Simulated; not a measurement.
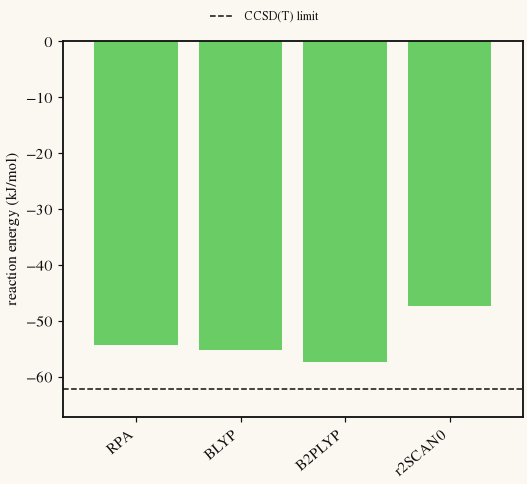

Electronic reaction energy of C₂HCl₂F₃ (FC(F)(F)C(Cl)Cl) + H₂ ([H][H]) → C₂H₂Cl₂F₂ (FC(F)C(Cl)Cl) + HF (F) (SMILES in brackets) at several levels (functionals in def2-TZVPP unless a basis is named), isolated molecules at PBE0-D4 triple-zeta geometries, minima by their frequencies, no zero-point or thermal terms. The line is frozen-core CCSD(T) at the basis limit (MP2 extrapolated from triple and quadruple zeta, plus CCSD(T) less MP2 in a smaller set). RPA and B2PLYP hold a correlation term that converges slowly with the basis, so part of the distance to the limit is basis error. No dispersion term is added to B2PLYP. The limit lies 5.4 kJ/mol from CCSD(T)/def2-TZVPP, so the line itself is uncertain by a part of that.

**Which level comes closest to the line (CCSD(T) limit), and which misses most?**

Closest B2PLYP (−57.3 kJ/mol), against −62.2 kJ/mol; farthest r2SCAN0 (−47.4 kJ/mol).

**What range do the values span, the line included?**

From −62.2 kJ/mol (CCSD(T) limit) to −47.4 kJ/mol (r2SCAN0).

Known limits of this run: one conformer of each flexible molecule.
